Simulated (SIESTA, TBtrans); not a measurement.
# 2 layers of MgO(001) between Fe(100) leads (relaxed at zero bias, lead layers held): electron transport, part 4 of 5

A study of how the conductance of 2 layers of MgO(001) between Fe(100) leads (relaxed at zero bias, lead layers held) changes with the level of theory. The current runs along the third cell vector; the first and last atoms are layers of the leads.

SIESTA 5.4.2 and TBtrans 5.4.2; PBE, numerical atomic orbitals (DZP), PseudoDojo norm-conserving files converted to PSML; other levels are named step by step (the session's first sound run).

So far. Step 3 (The electrode): SIESTA lists orbital radii in bohr. The longest on the lead's atoms, 6.58 bohr, is 3.48 Å, so two such orbitals overlap up to 6.96 Å; the nearest atoms of layers two apart are 10.11 Å apart. The projectors of the pseudopotentials let the Hamiltonian reach a little farther than the overlap. Step 4 (The junction at zero bias, case PBE, DZP, periodic): This run is periodic; the leads' self-energies come in only at the next step.

## (5) T(E) at 0 V, case PBE, DZP, periodic

This step: PBE, numerical atomic orbitals (DZP), PseudoDojo norm-conserving files converted to PSML; Hamiltonian of the periodic cell between leads' self-energies (TBtrans 5.4.2).

With the Hamiltonian fixed, the transmission follows on an energy grid along the real axis; no further self-consistency is needed.

The input, TBT.fdf:

```
TS.Voltage 0 eV
TBT.HS DEV.TSHS
%block TBT.k
  18 0 0 0.0
  0 18 0 0.0
  0 0 1 0.0
%endblock TBT.k
%block TBT.Contour.line
  from -1.02 eV to 1.02 eV
  delta 0.04 eV
  method mid-rule
%endblock TBT.Contour.line
TBT.T.Bulk true
TBT.DOS.Gf true
TBT.T.Eig 0
TBT.Elecs.Eta 0.0001 eV
%include DEV.fdf
```

On the command line:

```
OMP_NUM_THREADS=1 mpirun -n 4 tbtrans TBT.fdf > periodic.tbt0.out
```

Log:

```text
[set-up: chosen lines alone; mixer, timer, moment and ruler lines and repeats of a warning are left out throughout]
                           *  WELCOME TO TBtrans  *
reinit: Reading from file TBT.fdf
reinit: System Label: DEV
tbt: Number of transport k-points = 164
tbt: Electronic temperature (reference)             =  300.0000 K
tbt: No applied bias
tbt:           >> Electrodes <<
tbt: >> Left
tbt:   Chemical shift                               =    0.000000 eV
tbt:   Electronic temperature                       =  300.000000 K
tbt:   Electrode self-energy imaginary Eta          =  0.1000E-03 eV
tbt: >> Right
tbt:   Chemical shift                               =    0.000000 eV
tbt:   Electronic temperature                       =  300.000000 K
tbt:   Electrode self-energy imaginary Eta          =  0.1000E-03 eV
ts:              >> TBtrans contour <<
 Left principal cell is perfect!
 Right principal cell is perfect!
Region (8): [A]-device
  [ 7 -- 14 ]
  [ 1 -- 6 ]
  [ 15 -- 20 ]
  [ 10 -- 14 ]
Region (3): [TRI] device region
tbt: [memory] sum of electrode and sparse: 9.038 MB
tbt: Estimated file size of DEV.TBT_UP.nc: 11.210 MB
[...]
Currents (ensure entire Fermi function window):
Left -> Right, V [V] / I [A]:  0.00000     V /  0.00000     A
Left -> Right, V [V] / P [W]:  0.00000     V /  0.00000     W
[...]
tbt: Estimated file size of DEV.TBT_DN.nc: 11.210 MB
[...]
Currents (ensure entire Fermi function window):
Left -> Right, V [V] / I [A]:  0.00000     V /  0.00000     A
Left -> Right, V [V] / P [W]:  0.00000     V /  0.00000     W
```

Elapsed: 15 min, on 4 MPI ranks of Intel Xeon Platinum 8259CL at 2.50GHz (Skylake/Cascade Lake), shared host; peak memory 0.31 GiB.

Numbers from this step:

```
transmission of spin up   : 0.06670
transmission of spin down : 0.04860
open channels, spin up    : 1.942
open channels, spin down  : 0.8695
conductance               : 0.05052 G₀
conductance per area      : 4.89e13 S/m²
```

Each spin. Transmission against energy, zero at the Fermi level:

| energy (eV) | up | down |
| --- | --- | --- |
| -1.000 | 0.0764 | 0.00702 |
| -0.960 | 0.0784 | 0.00712 |
| -0.880 | 0.0770 | 0.0151 |
| -0.760 | 0.0761 | 0.0409 |
| -0.640 | 0.0735 | 0.0350 |
| -0.520 | 0.0713 | 0.0153 |
| -0.400 | 0.0702 | 0.00725 |
| -0.280 | 0.0707 | 0.00459 |
| -0.240 | 0.0716 | 0.00399 |
| -0.160 | 0.0682 | 0.00290 |
| -0.040 | 0.0673 | 0.0351 |
| 0.000 | 0.0667 | 0.0486 |
| 0.040 | 0.0667 | 0.0236 |
| 0.160 | 0.0663 | 2.6e-4 |
| 0.280 | 0.0666 | 5.9e-4 |
| 0.400 | 0.0667 | 2.5e-4 |
| 0.520 | 0.0667 | 4.2e-4 |
| 0.640 | 0.0666 | 0.00201 |
| 0.760 | 0.0659 | 0.00277 |
| 0.880 | 0.0654 | 0.00755 |
| 1.000 | 0.0645 | 0.0122 |

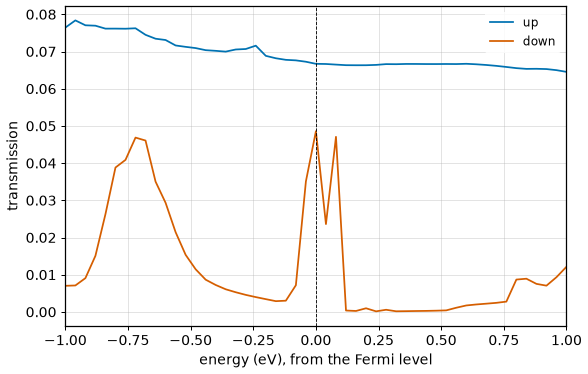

Transmission, plotted against energy.

At the mean Fermi level; k in fractions of b1, b2. Transmission by k, spin up, the first 40 of 164 rows:

| k1 | k2 | weight | t |
| --- | --- | --- | --- |
| -0.4444 | 0 | 0.006173 | 0.02123 |
| -0.3889 | 0 | 0.006173 | 0.007999 |
| -0.3333 | 0 | 0.006173 | 1.17e-4 |
| -0.2778 | 0 | 0.006173 | 0.02384 |
| -0.2222 | 0 | 0.006173 | 0.1163 |
| -0.1667 | 0 | 0.006173 | 0.3094 |
| -0.1111 | 0 | 0.006173 | 0.567 |
| -0.05556 | 0 | 0.006173 | 0.7652 |
| 0 | 0 | 0.003086 | 0.8305 |
| 0.5 | 0 | 0.003086 | 4.12e-9 |
| -0.4444 | 0.05556 | 0.006173 | 0.01665 |
| -0.3889 | 0.05556 | 0.006173 | 0.00824 |
| -0.3333 | 0.05556 | 0.006173 | 6.64e-4 |
| -0.2778 | 0.05556 | 0.006173 | 0.01927 |
| -0.2222 | 0.05556 | 0.006173 | 0.09643 |
| -0.1667 | 0.05556 | 0.006173 | 0.2614 |
| -0.1111 | 0.05556 | 0.006173 | 0.4967 |
| -0.05556 | 0.05556 | 0.006173 | 0.6956 |
| 0 | 0.05556 | 0.006173 | 0.7652 |
| 0.05556 | 0.05556 | 0.006173 | 0.6956 |
| 0.1111 | 0.05556 | 0.006173 | 0.4967 |
| 0.1667 | 0.05556 | 0.006173 | 0.2614 |
| 0.2222 | 0.05556 | 0.006173 | 0.09643 |
| 0.2778 | 0.05556 | 0.006173 | 0.01927 |
| 0.3333 | 0.05556 | 0.006173 | 6.64e-4 |
| 0.3889 | 0.05556 | 0.006173 | 0.00824 |
| 0.4444 | 0.05556 | 0.006173 | 0.01665 |
| 0.5 | 0.05556 | 0.006173 | 3.10e-9 |
| -0.4444 | 0.1111 | 0.006173 | 0.006401 |
| -0.3889 | 0.1111 | 0.006173 | 0.003721 |
| -0.3333 | 0.1111 | 0.006173 | 2.43e-4 |
| -0.2778 | 0.1111 | 0.006173 | 0.006707 |
| -0.2222 | 0.1111 | 0.006173 | 0.04836 |
| -0.1667 | 0.1111 | 0.006173 | 0.1516 |
| -0.1111 | 0.1111 | 0.006173 | 0.3221 |
| -0.05556 | 0.1111 | 0.006173 | 0.4967 |
| 0 | 0.1111 | 0.006173 | 0.567 |
| 0.05556 | 0.1111 | 0.006173 | 0.4967 |
| 0.1111 | 0.1111 | 0.006173 | 0.3221 |
| 0.1667 | 0.1111 | 0.006173 | 0.1516 |

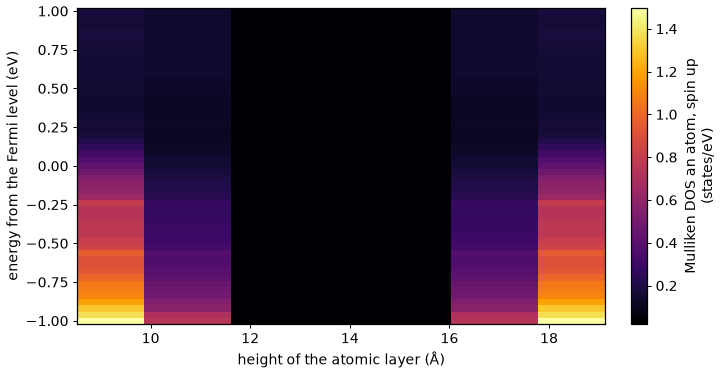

Mulliken DOS an atom, spin up over height of the atomic layer and energy from the Fermi level.

At the mean Fermi level; k in fractions of b1, b2. Transmission by k, spin down, the first 40 of 164 rows:

| k1 | k2 | weight | t |
| --- | --- | --- | --- |
| -0.4444 | 0 | 0.006173 | 0.01387 |
| -0.3889 | 0 | 0.006173 | 1.75e-7 |
| -0.3333 | 0 | 0.006173 | 1.95e-6 |
| -0.2778 | 0 | 0.006173 | 1.34e-5 |
| -0.2222 | 0 | 0.006173 | 7.00e-5 |
| -0.1667 | 0 | 0.006173 | 1.03e-4 |
| -0.1111 | 0 | 0.006173 | 1.16e-4 |
| -0.05556 | 0 | 0.006173 | 1.63e-4 |
| 0 | 0 | 0.003086 | 4.08e-4 |
| 0.5 | 0 | 0.003086 | 0.01817 |
| -0.4444 | 0.05556 | 0.006173 | 0.03299 |
| -0.3889 | 0.05556 | 0.006173 | 0.1245 |
| -0.3333 | 0.05556 | 0.006173 | 0.05999 |
| -0.2778 | 0.05556 | 0.006173 | 0.3769 |
| -0.2222 | 0.05556 | 0.006173 | 1.09e-4 |
| -0.1667 | 0.05556 | 0.006173 | 1.79e-5 |
| -0.1111 | 0.05556 | 0.006173 | 8.32e-5 |
| -0.05556 | 0.05556 | 0.006173 | 1.81e-4 |
| 0 | 0.05556 | 0.006173 | 1.63e-4 |
| 0.05556 | 0.05556 | 0.006173 | 1.81e-4 |
| 0.1111 | 0.05556 | 0.006173 | 8.32e-5 |
| 0.1667 | 0.05556 | 0.006173 | 1.79e-5 |
| 0.2222 | 0.05556 | 0.006173 | 1.09e-4 |
| 0.2778 | 0.05556 | 0.006173 | 0.3769 |
| 0.3333 | 0.05556 | 0.006173 | 0.05999 |
| 0.3889 | 0.05556 | 0.006173 | 0.1245 |
| 0.4444 | 0.05556 | 0.006173 | 0.03299 |
| 0.5 | 0.05556 | 0.006173 | 0.02687 |
| -0.4444 | 0.1111 | 0.006173 | 1.83e-7 |
| -0.3889 | 0.1111 | 0.006173 | 0.9229 |
| -0.3333 | 0.1111 | 0.006173 | 0.4183 |
| -0.2778 | 0.1111 | 0.006173 | 0.004831 |
| -0.2222 | 0.1111 | 0.006173 | 1.04e-5 |
| -0.1667 | 0.1111 | 0.006173 | 7.82e-5 |
| -0.1111 | 0.1111 | 0.006173 | 1.05e-5 |
| -0.05556 | 0.1111 | 0.006173 | 8.32e-5 |
| 0 | 0.1111 | 0.006173 | 1.16e-4 |
| 0.05556 | 0.1111 | 0.006173 | 8.32e-5 |
| 0.1111 | 0.1111 | 0.006173 | 1.05e-5 |
| 0.1667 | 0.1111 | 0.006173 | 7.82e-5 |

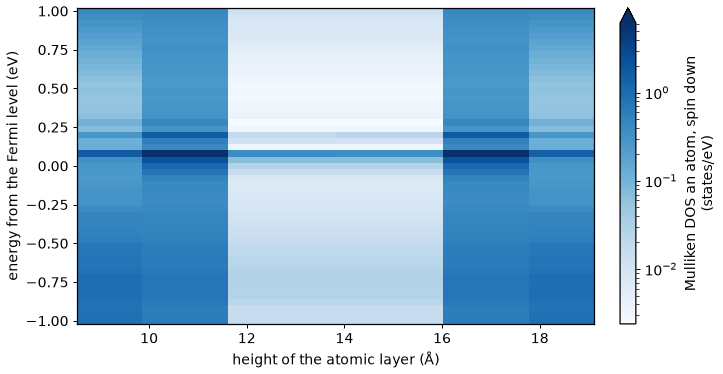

Mulliken DOS an atom, spin down over height of the atomic layer and energy from the Fermi level.

Each spin. The open channels of the lead by energy, zero at the Fermi level:

| energy (eV) | up | down |
| --- | --- | --- |
| -1.000 | 2.66 | 2.23 |
| -0.920 | 2.83 | 2.31 |
| -0.800 | 2.56 | 2.68 |
| -0.720 | 2.35 | 2.63 |
| -0.600 | 2.30 | 2.44 |
| -0.520 | 2.32 | 2.23 |
| -0.400 | 2.23 | 1.88 |
| -0.320 | 2.18 | 1.57 |
| -0.200 | 2.20 | 1.12 |
| -0.120 | 2.10 | 0.980 |
| 0.000 | 1.94 | 0.870 |
| 0.120 | 1.56 | 0.808 |
| 0.200 | 1.28 | 0.758 |
| 0.320 | 1.07 | 0.796 |
| 0.400 | 0.978 | 0.845 |
| 0.480 | 1.02 | 0.833 |
| 0.600 | 1.10 | 1.01 |
| 0.720 | 1.10 | 1.16 |
| 0.800 | 1.10 | 1.23 |
| 0.880 | 1.11 | 1.57 |
| 1.000 | 1.13 | 1.90 |

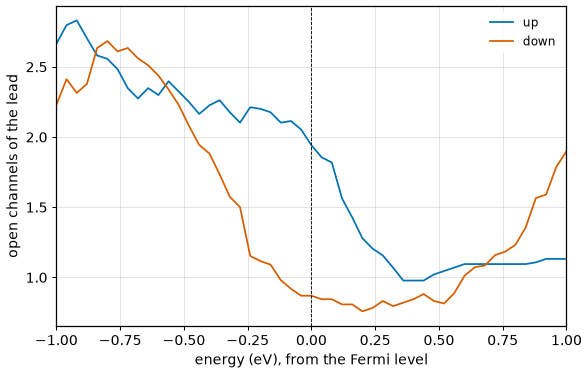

Open channels of the lead against energy.

The density of states has structure finer than the step of the table below, so its rows give means over 0.1 eV, whole bins alone (the curve runs from -1 to 1 eV). Peaks (eV: height): down 0.08: 26.8.

Each spin; device region. Density of states against energy, zero at the Fermi level; means over each step; values in states/eV:

| energy (eV) | up | down |
| --- | --- | --- |
| -0.9 | 3.74 | 3.14 |
| -0.8 | 3.20 | 3.46 |
| -0.7 | 2.85 | 3.28 |
| -0.6 | 2.67 | 2.86 |
| -0.5 | 2.40 | 2.50 |
| -0.4 | 2.20 | 2.07 |
| -0.3 | 2.14 | 1.76 |
| -0.2 | 1.92 | 1.45 |
| -0.1 | 1.59 | 1.57 |
| 0.0 | 1.26 | 4.46 |
| 0.1 | 0.919 | 10.8 |
| 0.2 | 0.678 | 2.23 |
| 0.3 | 0.639 | 0.879 |
| 0.4 | 0.623 | 0.693 |
| 0.5 | 0.655 | 0.676 |
| 0.6 | 0.697 | 0.725 |
| 0.7 | 0.707 | 0.849 |
| 0.8 | 0.732 | 1.00 |
| 0.9 | 0.724 | 1.29 |

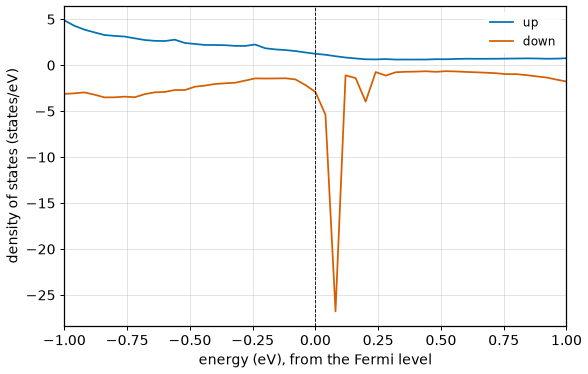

Density of states against energy. Down spins are drawn negative.

The conductance is 0.0505 G0. That is a thermal mean; T at the Fermi level itself gives 0.0576 G0, and T(E) is not smooth near it. By hand: With G0 = 2e²/h = 77.48 µS, G = 0.0505 × 77.48 µS = 3.91 µS, a resistance of 255 kΩ a cell. Per area that is a resistance of 0.0205 Ω µm².

## (6) The junction at zero bias, case basis SZP

This step: PBE, numerical atomic orbitals (SZP), PseudoDojo norm-conserving files converted to PSML; periodic run of the junction (SIESTA 5.4.2).

Changed here: basis SZP. A smaller basis is cheaper as a rule and a larger one more complete; the conductance shows what that is worth. The electrode was run again at this level first.

The input, DEV.fdf:

```
SystemLabel DEV
NumberOfAtoms 20
NumberOfSpecies 3
%block ChemicalSpeciesLabel
  1 26 Fe
  2 8 O
  3 12 Mg
%endblock ChemicalSpeciesLabel
LatticeConstant 1.0 Ang
%block LatticeVectors
  2.830000 0.000000 0.000000
  0.000000 2.830000 0.000000
  0.000000 0.000000 27.645000
%endblock LatticeVectors
AtomicCoordinatesFormat Ang
%block AtomicCoordinatesAndAtomicSpecies
  0.000000 0.000000 0.707500 1
  1.415000 1.415000 2.122500 1
  0.000000 0.000000 3.537500 1
  1.415000 1.415000 4.952500 1
  0.000000 0.000000 6.367500 1
  1.415000 1.415000 7.782500 1
  0.000000 0.000000 9.193637 1
  1.415000 1.415000 10.522327 1
  1.415000 1.415000 12.744628 2
  0.000000 0.000000 12.683281 3
  -0.000000 0.000000 14.899621 2
  1.415000 1.415000 14.962882 3
  0.000000 0.000000 17.122607 1
  1.415000 1.415000 18.451752 1
  0.000000 0.000000 19.862500 1
  1.415000 1.415000 21.277500 1
  0.000000 0.000000 22.692500 1
  1.415000 1.415000 24.107500 1
  0.000000 0.000000 25.522500 1
  1.415000 1.415000 26.937500 1
%endblock AtomicCoordinatesAndAtomicSpecies
%block DM.InitSpin
  1 2.50
  2 2.50
  3 2.50
  4 2.50
  5 2.50
  6 2.50
  7 2.50
  8 2.50
  13 2.50
  14 2.50
  15 2.50
  16 2.50
  17 2.50
  18 2.50
  19 2.50
  20 2.50
%endblock DM.InitSpin
XC.Functional GGA
XC.Authors PBE
PAO.BasisSize SZP
PAO.EnergyShift 0.01 Ry
PAO.SplitNorm 0.15
Mesh.Cutoff 300 Ry
ElectronicTemperature 300 K
Spin polarized
MaxSCFIterations 200
SCF.MustConverge true
SCF.DM.Tolerance 0.0001
SCF.H.Tolerance 0.001 eV
SCF.Mixer.Method Pulay
SCF.Mixer.Weight 0.05
SCF.Mixer.History 10
WriteMullikenPop 1
%block kgrid.MonkhorstPack
  10 0 0 0.0
  0 10 0 0.0
  0 0 2 0.0
%endblock kgrid.MonkhorstPack
%block TS.Elecs
  Left
  Right
%endblock TS.Elecs
%block TS.Elec.Left
  HS ELEC.TSHS
  DM-init bulk
  chemical-potential Left
  semi-inf-direction -A3
  electrode-position 1
  bulk true
  Eta 0.0001 eV
  Out-of-core true
  tbt.Out-of-core false
%endblock TS.Elec.Left
%block TS.Elec.Right
  HS ELEC.TSHS
  DM-init bulk
  chemical-potential Right
  semi-inf-direction +A3
  electrode-position end -1
  bulk true
  Eta 0.0001 eV
  Out-of-core true
  tbt.Out-of-core false
%endblock TS.Elec.Right
%block TS.ChemPots
  Left
  Right
%endblock TS.ChemPots
%block TS.ChemPot.Left
  mu V/2
  contour.eq
    begin
      C-Left
      T-Left
    end
%endblock TS.ChemPot.Left
%block TS.Contour.C-Left
  part circle
  from -110.0 eV + V/2 to -10 kT + V/2
  points 40
  method g-legendre
%endblock TS.Contour.C-Left
%block TS.Contour.T-Left
  part tail
  from prev to inf
  points 10
  method g-fermi
%endblock TS.Contour.T-Left
%block TS.ChemPot.Right
  mu -V/2
  contour.eq
    begin
      C-Right
      T-Right
    end
%endblock TS.ChemPot.Right
%block TS.Contour.C-Right
  part circle
  from -110.0 eV - V/2 to -10 kT - V/2
  points 40
  method g-legendre
%endblock TS.Contour.C-Right
%block TS.Contour.T-Right
  part tail
  from prev to inf
  points 10
  method g-fermi
%endblock TS.Contour.T-Right
TS.Elecs.Neglect.Principal true
TS.Contours.Eq.Pole 2.5 eV
%block TS.Contours.nEq
  neq
%endblock TS.Contours.nEq
%block TS.Contour.nEq.neq
  part line
  from -|V|/2 - 5 kT to |V|/2 + 5 kT
  delta 0.02 eV
  method mid-rule
%endblock TS.Contour.nEq.neq
Diag.ParallelOverK true
SaveElectrostaticPotential true
DM.UseSaveDM true
SolutionMethod diagon
TS.HS.Save true
```

On the command line:

```
OMP_NUM_THREADS=1 mpirun -n 4 siesta DEV.fdf > szp.scf0.out
```

Log:

```text
[...]
initatomlists: Number of atoms, orbitals, and projectors:     20   242   330
siesta: k-grid: Number of k-points = 116
Attempting to read DM from file... Failed...
InitMesh: MESH = 30 x 30 x 300 = 270000
[...]
iscf     Eharris(eV)        E_KS(eV)     FreeEng(eV)     dDmax    Ef(eV) dHmax(eV)
[...]
scf:   38   -58678.508205   -58678.508195   -58678.546799  0.000098 -3.852463  0.002920
   scf:   39   -58678.508200   -58678.508198   -58678.546800  0.000051 -3.852465  0.002011
   scf:   40   -58678.508198   -58678.508198   -58678.546802  0.000044 -3.852457  0.001432
   scf:   41   -58678.508195   -58678.508196   -58678.546802  0.000024 -3.852448  0.000873
[...]
SCF Convergence by DM+H criterion
max |DM_out - DM_in|         :     0.0000236858
max |H_out - H_in|      (eV) :     0.0008727999
SCF cycle converged after 41 iterations
siesta:         Total =  -58678.508196
siesta:         Fermi =      -3.852448
Job completed
```

The job ended after 6.9 min (4 MPI ranks; peak memory 0.97 GiB).

Numbers from this step:

| Property | Result |
| --- | --- |
| free energy | -58678.5468 eV |
| Fermi energy | -3.852 eV |
| orbitals | 242 |

Mulliken moment by atom:

| atom | Mulliken moment (μB) |
| --- | --- |
| Fe1 | 2.13 |
| Fe2 | 2.14 |
| Fe3 | 2.17 |
| Fe4 | 2.17 |
| Fe5 | 2.18 |
| Fe6 | 2.31 |
| Fe7 | 2.29 |
| Fe8 | 3.06 |
| O9 | 0.05 |
| Mg10 | -0.07 |
| O11 | 0.05 |
| Mg12 | -0.07 |
| Fe13 | 3.06 |
| Fe14 | 2.29 |
| Fe15 | 2.31 |
| Fe16 | 2.17 |
| Fe17 | 2.17 |
| Fe18 | 2.17 |
| Fe19 | 2.14 |
| Fe20 | 2.13 |

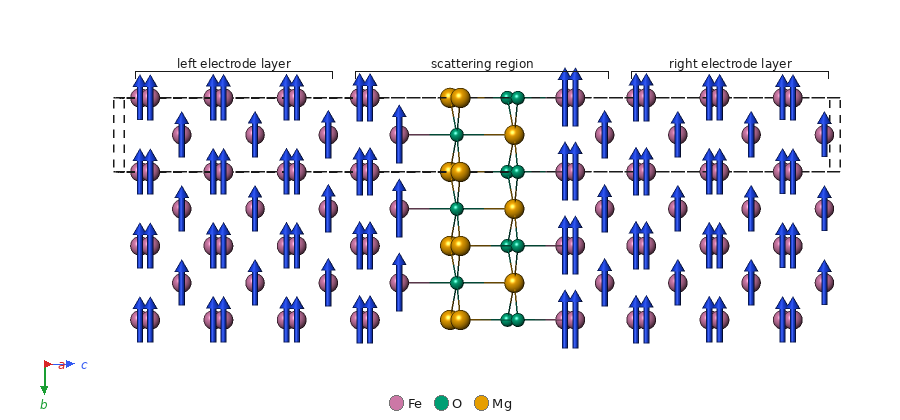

Mulliken moment as arrows, the longest 3.06 μB. Up and down stand for the sign. Arrows give size and sign along the axis of quantisation, drawn up and down the page. 1×3×1 cells are drawn. Some periodic images of atoms are drawn too.

The largest force on an atom between the electrode layers is 0.42 eV/Å.

[end of part 4 of 5]

[Logs are printed without paths, hosts, clocks, repeated set-up lines and the standing remarks that a program may print on its own settings, such as how far it seeks lower states.]

[Hosts, paths, dates, database ids (printed as entryN), source tags and the programs' standing remarks are cut or masked in the printed files.]

[The hand estimate by Mott's formula is printed only where it lies within 25 % of the full integral.]
